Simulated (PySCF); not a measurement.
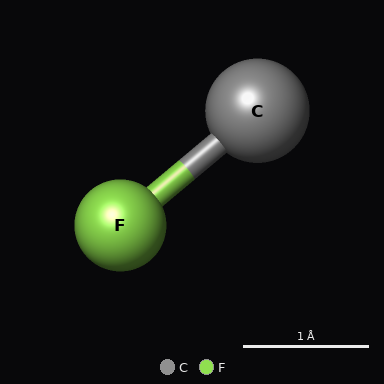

A diatomic species, drawn at its PBE0/aug-cc-pVDZ(-PP) (UKS) bond length. State: charge −1, triplet. Singly occupied orbitals: π↑↑. Program: PySCF 2.14.0; C aug-cc-pVDZ, F aug-cc-pVDZ; non-relativistic.

Give the equilibrium distance, the harmonic wavenumber and the dissociation energy to ground-configuration atoms with PBE0/aug-cc-pVDZ(-PP) (UKS).

The species is CF(-).

```csv
level,r_e (Å),ω_e (cm⁻¹),D_e (eV)
PBE0/aug-cc-pVDZ(-PP) (UKS),1.440,803,3.03
```
